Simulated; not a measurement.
# ZnP3: one candidate structure

Where does ZnP3 go from the start given, random cell with space group R3c (No. 161)?

Method: DFT PBE, scalar-relativistic, plane waves, PAW.

## 1. The structure to begin with

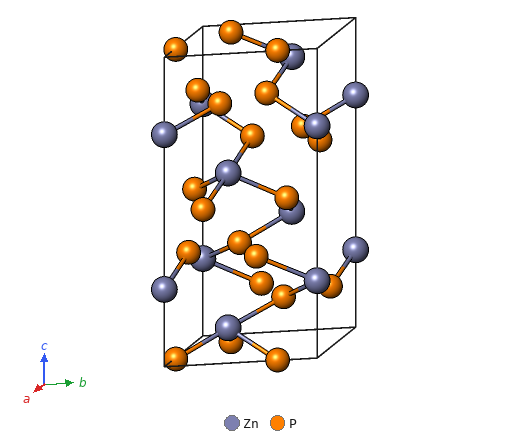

Start, viewed slightly off an axis; zinc blue, phosphorus orange. The cell drawn here is the conventional one.

Structure file:

```cif
data_structure
_symmetry_space_group_name_H-M 'R3c:H'
_symmetry_Int_Tables_number 161
_cell_length_a 6.3806
_cell_length_b 6.3806
_cell_length_c 12.6924
_cell_angle_alpha 90.000
_cell_angle_beta 90.000
_cell_angle_gamma 120.000
_cell_volume 447.50
loop_
_atom_site_label
_atom_site_type_symbol
_atom_site_symmetry_multiplicity
_atom_site_Wyckoff_symbol
_atom_site_fract_x
_atom_site_fract_y
_atom_site_fract_z
_atom_site_occupancy
Zn1 Zn 6 a 0.33333 0.66667 0.41667 1
P1 P 18 b 0.41667 0.34497 0.33333 1
```

## 2. A loose first relaxation

Contents of input.yaml:

```yaml
crystal:
  lattice:
    - [3.190288865, 1.841914135, 4.2307968053]
    - [-3.190288865, 1.841914135, 4.2307968053]
    - [0.0, -3.6838282701, 4.2307968053]
  atoms:
    - { symbol: Zn, position: [0.75, 0.75, 0.75] }
    - { symbol: Zn, position: [0.25, 0.25, 0.25] }
    - { symbol: P, position: [0.75, 0.2616335367, 0.9883664633] }
    - { symbol: P, position: [0.2616335367, 0.9883664633, 0.75] }
    - { symbol: P, position: [0.9883664633, 0.75, 0.2616335367] }
    - { symbol: P, position: [0.25, 0.4883664633, 0.7616335367] }
    - { symbol: P, position: [0.7616335367, 0.25, 0.4883664633] }
    - { symbol: P, position: [0.4883664633, 0.7616335367, 0.25] }
basis:
  ecutwfc: 420
kpoints:
  mp_grid: { grid: [3, 3, 3] }
hamiltonian:
  xc: pbe
scf:
  occupations: { method: gaussian, width: 0.1 }
  lower_state_search: "off"
output:
  forces: true
  stress: true
  eigenvalues: true
relax:
  adjacent_minimum: "off"
  f_tol: 0.04
  max_steps: 70
  cell: { stress_tol: 0.4 }
```

The run is started by

```bash
> dft run input.yaml --threads 1 --pin off --max-ram 2560MiB --backend cpu --events-out ev --progress --plain --runs-dir out
```

What it wrote:

```text
Warning: RAYON_NUM_THREADS=1 ignored (pool sized by the plan → 1); use --threads N
Engine: dft, aarch64-unknown-linux-gnu
Pseudopotentials: kind: paw
Pseudopotential: Zn, paw, valence charge 12, recommended cutoff 420 eV (normal), Zn.paw
Pseudopotential: P, paw, valence charge 5, recommended cutoff 420 eV (normal), P.paw
Functional definition: PBE
  parameter kappa = 0.804
  parameter beta = 0.06672455060314922
  exchange = pbe_x(kappa = kappa, mu = beta*pi^2/3)
  correlation = pbe_c(beta = beta)
Crystal: 8 atoms, lattice volume = 149.167 Å³
Basis set: ecut = 420 eV, 2925 PW (Γ), exchange–correlation on 80×80×80 points (8 copies of the dense FFT grid, shifted against one another)
Bands: 35, of which v1, the nominal top of the filled ones, is band 27 counted from 1 (26 counted from 0)
Symmetry: 6 space group operations
Space group: R3c (ITA 161), of the structure as read, at distance tolerance 5.3e-5 Å
k-points: 6 of 27 (time reversal used)
Non-local potential: Zn, projectors of the file, l = 0: 2, l = 1: 2, l = 2: 3, l = 3: 1
Non-local potential: P, projectors of the file, l = 0: 2, l = 1: 2, l = 2: 2
PAW form: soft (Blöchl's): semilocal exchange-correlation on the pseudo side does not see the compensation charge
PAW one-centre angular grid: Zn, 590 points (default); XC on 64 Gauss nodes
PAW one-centre angular grid: P, 110 points (default); XC on 64 Gauss nodes
Initial density: superposition of atomic densities (neutral atoms: chi_scale 0, normalization atom), corrected by the library's trained network
Initial wavefunctions: pseudopotential atomic-orbital guess
Functional: x = pbe(κ = 0.804, μ = 0.2195149727645171), c = pbe(β = 0.06672455060314922)
SCF iter   1: F=—  HF=-11167.451032 eV  |F-HF|=—  |Δ(HF+E_count)|=         —  Δρ=3.25e-3  dr2=1.19e-2  ethr=1.77e-3  ⟨swp⟩=9.5  Hψ=1166  notcnv=0
preconditioner: auto → Kerker (q_TF=auto, 2.303 Å⁻¹)  [metal: Δε(μ)=0.103 eV  Ē_g=7.816 eV  σ=0.100 eV  W_gap=0.48  n_scr=26 (ndim 8)  ℏωp=22.3 eV  f_vac=0.000  D(μ)=4.04/eV (n_scr^D=20)]
SCF iter   2: F=—  HF=-11167.449323 eV  |F-HF|=—  |Δ(HF+E_count)|=   1.71e-3  Δρ=1.70e-3  dr2=3.75e-3  ethr=2.20e-5  ⟨swp⟩=2.7  Hψ=436  notcnv=0
SCF iter   3: F=—  HF=-11167.449443 eV  |F-HF|=—  |Δ(HF+E_count)|=   1.20e-4  Δρ=9.65e-4  dr2=9.43e-4  ethr=6.94e-6  ⟨swp⟩=2.3  Hψ=355  notcnv=0
SCF iter   4: F=—  HF=-11167.448990 eV  |F-HF|=—  |Δ(HF+E_count)|=   4.53e-4  Δρ=1.65e-4  dr2=3.29e-5  ethr=1.75e-6  ⟨swp⟩=2.0  Hψ=316  notcnv=0
SCF iter   5: F=—  HF=-11167.448989 eV  |F-HF|=—  |Δ(HF+E_count)|=   5.94e-7  Δρ=5.20e-5  dr2=4.14e-6  ethr=6.10e-8  ⟨swp⟩=3.0  Hψ=364  notcnv=0
SCF iter   6: F=—  HF=-11167.448989 eV  |F-HF|=—  |Δ(HF+E_count)|=   1.84e-8  Δρ=1.32e-5  dr2=3.19e-7  ethr=7.66e-9  ⟨swp⟩=2.2  Hψ=361  notcnv=0
SCF iter   7: F=-11167.448989 eV  HF=-11167.448989 eV  |F-HF|=1.05e-8  |Δ(HF+E_count)|=   4.19e-8  Δρ=3.50e-6  dr2=2.50e-8  ethr=1.85e-10  ⟨swp⟩=10.0  Hψ=1051  notcnv=0
SCF 1 converged in 7 iterations: F = -11167.448989 eV  dr2 = 2.50e-8
relax step   1: F+E_penalty+E_count = -11167.44898914 eV  Δ(F+E_penalty+E_count) = +0.000e0 eV  max|allowed force component| = 3.142e-1 eV/Å  Δτ_max = 0.0000 Å  P = -9.989 GPa  Ω = 149.167 Å³  (7 SCF iters, dr2 threshold 1.00e-7 eV, accepted)
[... from here on, the SCF cycles and remarks between the steps are left out ...]
relax step   2: F+E_penalty+E_count = -11168.35968727 eV  Δ(F+E_penalty+E_count) = -9.107e-1 eV  max|allowed force component| = 3.360e-1 eV/Å  Δτ_max = 0.0608 Å  P = -1.668 GPa  Ω = 129.414 Å³  energy of the carried Pulay correction = +5.331e-3 eV  (6 SCF iters, dr2 threshold 8.00e-7 eV, accepted)
relax step   3: F+E_penalty+E_count = -11168.43162482 eV  Δ(F+E_penalty+E_count) = -7.194e-2 eV  max|allowed force component| = 1.381e-1 eV/Å  Δτ_max = 0.0557 Å  P = +2.442 GPa  Ω = 124.390 Å³  energy of the carried Pulay correction = +6.811e-3 eV  (6 SCF iters, dr2 threshold 8.00e-7 eV, accepted)
relax step   4: F+E_penalty+E_count = -11168.46093545 eV  Δ(F+E_penalty+E_count) = -2.931e-2 eV  max|allowed force component| = 1.505e-1 eV/Å  Δτ_max = 0.0097 Å  P = +1.043 GPa  Ω = 126.474 Å³  energy of the carried Pulay correction = +6.191e-3 eV  (5 SCF iters, dr2 threshold 8.00e-7 eV, accepted)
relax step   5: F+E_penalty+E_count = -11168.53432728 eV  Δ(F+E_penalty+E_count) = -7.339e-2 eV  max|allowed force component| = 2.692e-1 eV/Å  Δτ_max = 0.0536 Å  P = +0.036 GPa  Ω = 129.841 Å³  energy of the carried Pulay correction = +5.208e-3 eV  (6 SCF iters, dr2 threshold 8.00e-7 eV, accepted)
relax step   6: F+E_penalty+E_count = -11168.73880777 eV  Δ(F+E_penalty+E_count) = -2.045e-1 eV  max|allowed force component| = 3.399e-2 eV/Å  Δτ_max = 0.0814 Å  P = +1.536 GPa  Ω = 134.028 Å³  energy of the carried Pulay correction = +4.019e-3 eV  (6 SCF iters, dr2 threshold 8.00e-7 eV, accepted)
relax step   7: F+E_penalty+E_count = -11168.73714242 eV  Δ(F+E_penalty+E_count) = +1.665e-3 eV  max|allowed force component| = 8.084e-1 eV/Å  Δτ_max = 0.0510 Å  P = +2.559 GPa  Ω = 140.295 Å³  energy of the carried Pulay correction = +2.304e-3 eV  (6 SCF iters, dr2 threshold 8.00e-7 eV, accepted)
relax step   8: F+E_penalty+E_count = -11168.84786400 eV  Δ(F+E_penalty+E_count) = -1.107e-1 eV  max|allowed force component| = 1.550e-2 eV/Å  Δτ_max = 0.0384 Å  P = -0.685 GPa  Ω = 143.154 Å³  energy of the carried Pulay correction = +1.546e-3 eV  (7 SCF iters, dr2 threshold 8.00e-7 eV, accepted)
relax step   9: F+E_penalty+E_count = -11168.92960465 eV  Δ(F+E_penalty+E_count) = -8.174e-2 eV  max|allowed force component| = 1.701e-1 eV/Å  Δτ_max = 0.0236 Å  P = -1.129 GPa  Ω = 144.669 Å³  energy of the carried Pulay correction = +1.151e-3 eV  (6 SCF iters, dr2 threshold 8.00e-7 eV, accepted)
relax step  10: F+E_penalty+E_count = -11169.03806766 eV  Δ(F+E_penalty+E_count) = -1.085e-1 eV  max|allowed force component| = 1.740e-1 eV/Å  Δτ_max = 0.0142 Å  P = -1.257 GPa  Ω = 146.392 Å³  energy of the carried Pulay correction = +7.059e-4 eV  (5 SCF iters, dr2 threshold 8.00e-7 eV, accepted)
relax step  11: F+E_penalty+E_count = -11169.14505939 eV  Δ(F+E_penalty+E_count) = -1.070e-1 eV  max|allowed force component| = 1.020e-1 eV/Å  Δτ_max = 0.0161 Å  P = -0.101 GPa  Ω = 145.394 Å³  energy of the carried Pulay correction = +9.629e-4 eV  (6 SCF iters, dr2 threshold 8.00e-7 eV, accepted)
relax step  12: F+E_penalty+E_count = -11169.18071260 eV  Δ(F+E_penalty+E_count) = -3.565e-2 eV  max|allowed force component| = 1.568e-2 eV/Å  Δτ_max = 0.0358 Å  P = +0.766 GPa  Ω = 142.147 Å³  energy of the carried Pulay correction = +1.812e-3 eV  (6 SCF iters, dr2 threshold 8.00e-7 eV, accepted)
relax step  13: F+E_penalty+E_count = -11169.15422878 eV  Δ(F+E_penalty+E_count) = +2.648e-2 eV  max|allowed force component| = 1.028e-1 eV/Å  Δτ_max = 0.0061 Å  P = -1.877 GPa  Ω = 147.505 Å³  energy of the carried Pulay correction = +4.211e-4 eV  (7 SCF iters, dr2 threshold 8.00e-7 eV, rejected (line search))
relax step  14: F+E_penalty+E_count = -11169.18642775 eV  Δ(F+E_penalty+E_count) = -5.715e-3 eV  max|allowed force component| = 1.451e-3 eV/Å  Δτ_max = 0.0014 Å  P = +0.134 GPa  Ω = 143.625 Å³  energy of the carried Pulay correction = +1.423e-3 eV  (8 SCF iters, accepted)
relax step  15: F+E_penalty+E_count = -11169.32197563 eV  Δ(F+E_penalty+E_count) = -1.355e-1 eV  max|allowed force component| = 6.457e-3 eV/Å  Δτ_max = 0.0000 Å  P = +1.189 GPa  Ω = 143.625 Å³  stress off target by 3.13e0 GPa  SCF on the basis re-selected at this cell (its energy is not comparable with the rows above)  (7 SCF iters)
relax step  16: F+E_penalty+E_count = -11169.37181095 eV  Δ(F+E_penalty+E_count) = -4.984e-2 eV  max|allowed force component| = 1.637e-2 eV/Å  Δτ_max = 0.0097 Å  P = +1.111 GPa  Ω = 144.239 Å³  energy of the carried Pulay correction = -1.547e-4 eV  (5 SCF iters, dr2 threshold 8.00e-7 eV, accepted)
relax step  17: F+E_penalty+E_count = -11169.43402428 eV  Δ(F+E_penalty+E_count) = -6.221e-2 eV  max|allowed force component| = 2.080e-2 eV/Å  Δτ_max = 0.0111 Å  P = +0.421 GPa  Ω = 146.335 Å³  energy of the carried Pulay correction = -6.940e-4 eV  (6 SCF iters, dr2 threshold 8.00e-7 eV, accepted)
relax step  18: F+E_penalty+E_count = -11169.49985285 eV  Δ(F+E_penalty+E_count) = -6.583e-2 eV  max|allowed force component| = 5.152e-2 eV/Å  Δτ_max = 0.0162 Å  P = +0.721 GPa  Ω = 147.127 Å³  energy of the carried Pulay correction = -8.833e-4 eV  (5 SCF iters, dr2 threshold 8.00e-7 eV, accepted)
relax step  19: F+E_penalty+E_count = -11169.61160614 eV  Δ(F+E_penalty+E_count) = -1.118e-1 eV  max|allowed force component| = 4.240e-2 eV/Å  Δτ_max = 0.0185 Å  P = +0.755 GPa  Ω = 148.422 Å³  energy of the carried Pulay correction = -1.201e-3 eV  (7 SCF iters, dr2 threshold 8.00e-7 eV, accepted)
relax step  20: F+E_penalty+E_count = -11169.79333601 eV  Δ(F+E_penalty+E_count) = -1.817e-1 eV  max|allowed force component| = 1.387e-1 eV/Å  Δτ_max = 0.0181 Å  P = +0.659 GPa  Ω = 148.963 Å³  energy of the carried Pulay correction = -1.322e-3 eV  (6 SCF iters, dr2 threshold 8.00e-7 eV, accepted)
relax step  21: F+E_penalty+E_count = -11169.95975765 eV  Δ(F+E_penalty+E_count) = -1.664e-1 eV  max|allowed force component| = 2.304e-1 eV/Å  Δτ_max = 0.0267 Å  P = +0.697 GPa  Ω = 148.202 Å³  energy of the carried Pulay correction = -1.108e-3 eV  (5 SCF iters, dr2 threshold 8.00e-7 eV, accepted)
relax step  22: F+E_penalty+E_count = -11170.05266252 eV  Δ(F+E_penalty+E_count) = -9.290e-2 eV  max|allowed force component| = 1.666e-1 eV/Å  Δτ_max = 0.0485 Å  P = +0.078 GPa  Ω = 146.629 Å³  energy of the carried Pulay correction = -6.812e-4 eV  (6 SCF iters, dr2 threshold 8.00e-7 eV, accepted)
relax step  23: F+E_penalty+E_count = -11170.04271118 eV  Δ(F+E_penalty+E_count) = +9.951e-3 eV  max|allowed force component| = 1.821e-1 eV/Å  Δτ_max = 0.0084 Å  P = -0.938 GPa  Ω = 150.396 Å³  energy of the carried Pulay correction = -1.634e-3 eV  (7 SCF iters, dr2 threshold 8.00e-7 eV, rejected (line search))
relax step  24: F+E_penalty+E_count = -11170.06426533 eV  Δ(F+E_penalty+E_count) = -1.160e-2 eV  max|allowed force component| = 1.102e-2 eV/Å  Δτ_max = 0.0050 Å  P = +0.214 GPa  Ω = 146.760 Å³  energy of the carried Pulay correction = -7.064e-4 eV  (8 SCF iters, accepted)
relax step  25: F+E_penalty+E_count = -11170.21315618 eV  Δ(F+E_penalty+E_count) = -1.489e-1 eV  max|allowed force component| = 4.789e-3 eV/Å  Δτ_max = 0.0000 Å  P = +1.320 GPa  Ω = 146.760 Å³  stress off target by 3.16e0 GPa  SCF on the basis re-selected at this cell (its energy is not comparable with the rows above)  (8 SCF iters)
relax step  26: F+E_penalty+E_count = -11170.24867642 eV  Δ(F+E_penalty+E_count) = -3.552e-2 eV  max|allowed force component| = 1.507e-2 eV/Å  Δτ_max = 0.0065 Å  P = +0.883 GPa  Ω = 148.061 Å³  energy of the carried Pulay correction = -3.254e-4 eV  (6 SCF iters, dr2 threshold 8.00e-7 eV, accepted)
relax step  27: F+E_penalty+E_count = -11170.27888639 eV  Δ(F+E_penalty+E_count) = -3.021e-2 eV  max|allowed force component| = 3.121e-2 eV/Å  Δτ_max = 0.0074 Å  P = +0.190 GPa  Ω = 150.351 Å³  energy of the carried Pulay correction = -9.005e-4 eV  (6 SCF iters, dr2 threshold 8.00e-7 eV, accepted)
relax step  28: F+E_penalty+E_count = -11170.28753082 eV  Δ(F+E_penalty+E_count) = -8.644e-3 eV  max|allowed force component| = 1.842e-2 eV/Å  Δτ_max = 0.0073 Å  P = -0.151 GPa  Ω = 151.933 Å³  energy of the carried Pulay correction = -1.278e-3 eV  (5 SCF iters, dr2 threshold 8.00e-7 eV, accepted)
relax step  29: F+E_penalty+E_count = -11170.29001658 eV  Δ(F+E_penalty+E_count) = -2.486e-3 eV  max|allowed force component| = 1.795e-2 eV/Å  Δτ_max = 0.0000 Å  P = -0.129 GPa  Ω = 151.933 Å³  stress off target by 2.09e-1 GPa  SCF on the basis re-selected at this cell (its energy is not comparable with the rows above)  (5 SCF iters)
basis re-selected at this cell: Δ(F+E_penalty+E_count) = -2.486e-3 eV, ΔP = +0.023 GPa vs the last step (what re-selecting the basis moved, of the pressure what is left beyond the Pulay correction that the steps carried, after the strain that the cell walked since its last selection, with what the two solves' SCF thresholds leave and, on support functions, any second-order correction that the steps lacked; it is no measure of the basis error at this ecutwfc). The dense FFT grid was sized anew with the basis: this SCF ran on 54×54×54 points, the steps before it on 50×50×50, so part of this shift can come from that change (see relax.cell in the input reference). This SCF's stress stands 2.09e-1 GPa from its target on what of the cell is left free (relax.cell.stress_tol is 4.00e-1 GPa) and its largest allowed force component is 1.80e-2 eV/Å (relax.f_tol is 4.00e-2 eV/Å): within both
SCF converged after 5 iterations
Free energy (F): -11170.290017 eV
Harris-Foulkes:  -11170.290017 eV  (|F-HF|=3.83e-9)
Internal energy: -11170.264406 eV  (E = F + TS)
E sigma→0 (E₀):  -11170.277211 eV
Entropy (-TS):   -0.025610 eV (-3.201 meV/atom)
Fermi energy:    7.116572 eV
--- Per-component energies (eV) ---
  E_band       = 51.391396
  E_kinetic    = 677.720408
  E_local      = -4404.246479  (includes V_loc(G=0)·N_el)
  E_nonlocal   = 1427.675852
  E_hartree    = 1824.080647
  E_xc         = -639.927646
  E_vxc        = -464.113707  (∫ρ·V_xc dr)
  E_paw        = -7068.563588  (= ΣΔE_a)
  E_vpaw       = -833.808415  (= ΣTr[D̂ρ^β])
  E_aug_tail   = -0.000705  (compensation charges beyond the density's cutoff)
  E_ewald      = -2987.002896
  E_smearing   = -0.025610  (= −TS)
  E_closure    = -0.000000  (closes the sum)
  Σ components = -11170.290017   (vs F -11170.290017, Δ=0.00e0)
--- Forces (eV/Å), atoms counted from 1 ---
  atom   1  Zn    -0.00000000     0.00000000    -0.00000114
  atom   2  Zn     0.00000000     0.00000000    -0.00000114
  atom   3  P      0.01795175    -0.00000690     0.00000033
  atom   4  P     -0.00898185    -0.01554322     0.00000033
  atom   5  P     -0.00896990     0.01555012     0.00000033
  atom   6  P      0.00896990     0.01555012     0.00000033
  atom   7  P     -0.01795175    -0.00000690     0.00000033
  atom   8  P      0.00898185    -0.01554322     0.00000033
  max |Σ_I F_I| component: 2.70e-7 eV/Å
--- Stress (GPa, compression-positive) ---
       -0.209156       0.000000       0.000000
        0.000000      -0.209156      -0.000000
        0.000000      -0.000000       0.032700
  P = ⅓ Tr σ = -0.1285 GPa (-1.285 kbar)
--- Band table (eV; the first three rows and the last of 6) ---
  k-point 0: bands = ["-7.3690", "-6.8640", "-1.3124", "-1.3124", "-0.5652", "-0.5652", "-0.1478", "-0.1478", "-0.1282", "0.0408", "0.1140", "0.1140", "0.1917", "0.1917", "0.4105", "0.8187", "0.8985", "0.8985", "1.2649", "2.9894", "2.9894", "3.9782", "4.0632", "4.0632", "5.4276", "6.4382", "7.4365", "7.4365", "7.7289", "7.7289", "9.0663", "11.2707", "11.2933", "11.2933", "11.6072"]
[... 3 lines left out ...]
--- Relaxed structure (26 steps of the walk, 24 accepted, 3 SCFs on fresh bases) ---
  F+E_penalty+E_count = -11170.29001658 eV   max|allowed force component| = 1.795e-2 eV/Å   (the final SCF, on the basis selected at the relaxed cell)
  cell:  # Å, volume = 151.9333 Å³
    - [2.4743468809816047, 1.4285648377750189, 7.1637642249251]
    - [-2.4743468809816047, 1.4285648377750189, 7.1637642249251]
    - [1.0399905466561188e-16, -2.857129675634702, 7.163764224908219]
  atoms:
    - { symbol: Zn, position: [0.7500001142432495, 0.7500001142432494, 0.7500001142432495] }
    - { symbol: Zn, position: [0.25000011424324964, 0.2500001142432496, 0.25000011424324964] }
    - { symbol: P, position: [0.7441149532969372, 0.25588591712310305, 0.9999990153367095] }
    - { symbol: P, position: [0.25588591712310343, 0.9999990153367098, 0.7441149532969377] }
    - { symbol: P, position: [0.9999990153367091, 0.7441149532969369, 0.25588591712310266] }
    - { symbol: P, position: [0.24411495329693733, 0.49999901533670954, 0.7558859171231034] }
    - { symbol: P, position: [0.7558859171231032, 0.2441149532969374, 0.49999901533670976] }
    - { symbol: P, position: [0.49999901533670954, 0.755885917123103, 0.24411495329693733] }
```

Wall time 1.9 min (1 thread of Arm Neoverse V2, shared host); peak memory 0.41 GiB.

Relaxation path:

```
step  E - E(step 1) (eV/cell)  largest force component (eV/Å)  pressure (GPa)  volume (Å³)
   1                   0.0000                          0.3142           -9.99       149.17
   2                  -0.9107                          0.3360           -1.67       129.41
   3                  -0.9826                          0.1381            2.44       124.39
   4                  -1.0119                          0.1505            1.04       126.47
   5                  -1.0853                          0.2692            0.04       129.84
   6                  -1.2898                          0.0340            1.54       134.03
   7                  -1.2882                          0.8084            2.56       140.29
   8                  -1.3989                          0.0155           -0.68       143.15
   9                  -1.4806                          0.1701           -1.13       144.67
  10                  -1.5891                          0.1740           -1.26       146.39
  11                  -1.6961                          0.1020           -0.10       145.39
  12                  -1.7317                          0.0157            0.77       142.15
  13                  -1.7052                          0.1028           -1.88       147.51
  14                  -1.7374                          0.0015            0.13       143.62
  15                  -1.8730                          0.0065            1.19       143.62
  16                  -1.9228                          0.0164            1.11       144.24
  17                  -1.9850                          0.0208            0.42       146.33
  18                  -2.0509                          0.0515            0.72       147.13
  19                  -2.1626                          0.0424            0.75       148.42
  20                  -2.3443                          0.1387            0.66       148.96
  21                  -2.5108                          0.2304            0.70       148.20
  22                  -2.6037                          0.1666            0.08       146.63
  23                  -2.5937                          0.1821           -0.94       150.40
  24                  -2.6153                          0.0110            0.21       146.76
  25                  -2.7642                          0.0048            1.32       146.76
  26                  -2.7997                          0.0151            0.88       148.06
  27                  -2.8299                          0.0312            0.19       150.35
  28                  -2.8385                          0.0184           -0.15       151.93
  29                  -2.8410                          0.0180           -0.13       151.93
```

Step 1 is the start. Steps 15, 25, 29 each repeat the geometry before them on a plane-wave basis chosen anew, so the energy can jump there without any move. Steps 13, 23 were tried and not accepted. The walk judges its steps with a correction for the finite basis (Pulay term) that this column leaves out, so accepted steps can climb here and lower ones be refused.

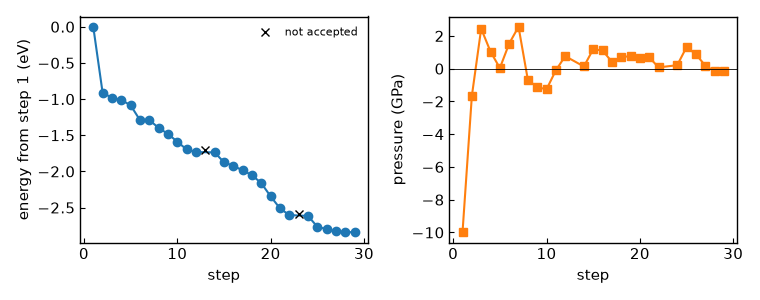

Energy and pressure along the relaxation.

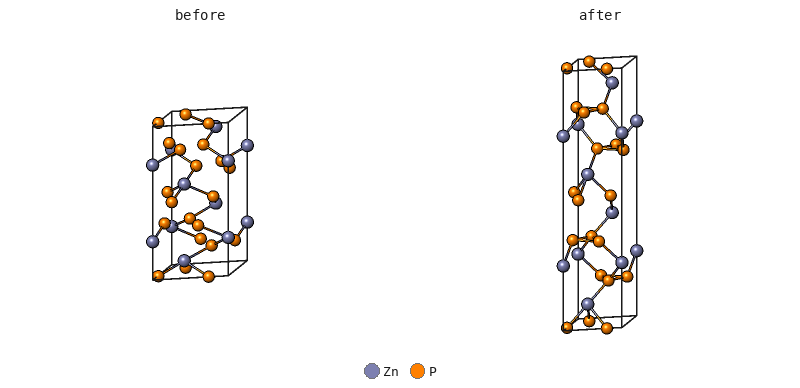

The structure before (left) and after (right) the relaxation, drawn at the same scale.

Lengths and angles in the start's conventional setting:

|  | before | after | change |
| --- | --- | --- | --- |
| a (Å) | 6.381 | 4.949 | -22.4 % |
| b (Å) | 6.381 | 4.949 | -22.4 % |
| c (Å) | 12.692 | 21.491 | +69.3 % |
| volume (Å³/atom) | 18.65 | 18.99 | +1.9 % |
| shortest distance (Å) | 2.590 | 2.193 | -15.3 % |
| space group (0.01 Å) | R3c | R-3c | changed |

(Part 1 of 3 ends here.)
